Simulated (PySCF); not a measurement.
```xyz
15

C    -2.8869   -0.2358    0.0584
N    -1.6069    0.0875   -0.5148
Si   -0.1294   -0.3168    0.2646
As    1.5501    0.4217   -1.1543
C     3.0139   -0.3865   -0.1053
H    -3.2074    0.4914    0.8131
H    -2.8118   -1.2089    0.5375
H    -3.6513   -0.2867   -0.7193
H    -1.6425    0.9391   -1.0568
H    -0.1557   -1.7851    0.3999
H    -0.0227    0.1770    1.6604
H     1.6475    1.7670   -0.4707
H     2.9106   -0.1900    0.9604
H     3.9827   -0.0111   -0.4370
H     3.0054   -1.4660   -0.2577
```

Geometry: GFN2-xTB.

Computed with wB97X-D/def2-SVPD, SCF density, gas phase in PySCF.

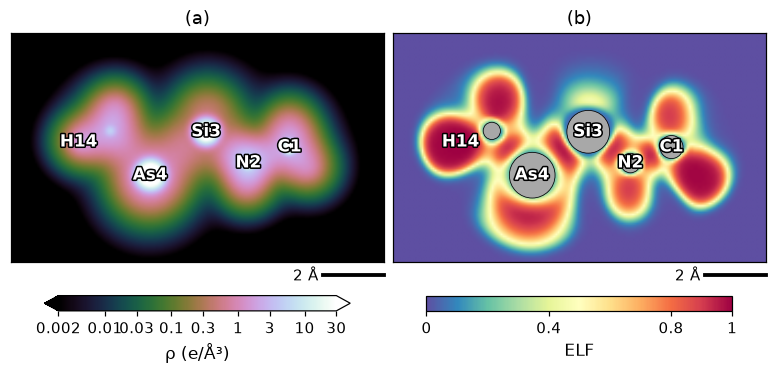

C$_{2}$H$_{10}$AsNSi (SMILES CN[SiH2][AsH]C). (a) electron density; (b) electron localisation function on the plane of atoms C1, N2 and Si3. Grey discs cover the atomic cores in the ELF map.

What does the map show?

- Atoms in the plane: C, N, Si, As and H.
- C–N (1.44 Å): ρ is about 1.9 e/Å³ halfway; the ELF peaks at about 0.95 between the atoms: a covalent bond.
- Si–N (1.72 Å): the density is about 1.1 e/Å³ at the midpoint; the ELF peaks at about 0.90 between the atoms, as expected for a polar covalent bond.
- Si–As (2.32 Å): the density is about 0.71 e/Å³ at the midpoint; the ELF peaks at about 0.95 between the atoms, as expected for a covalent bond.
- The ELF also peaks beside As4, away from the bonds: lone-pair regions.

The TDDFT wB97X-D/def2-SVPD run behind this (15 atoms in its input) took 84 s of wall time on one thread of Arm Neoverse N1, with a peak memory of 0.88 GiB. The host was shared with other jobs, which can slow a run.
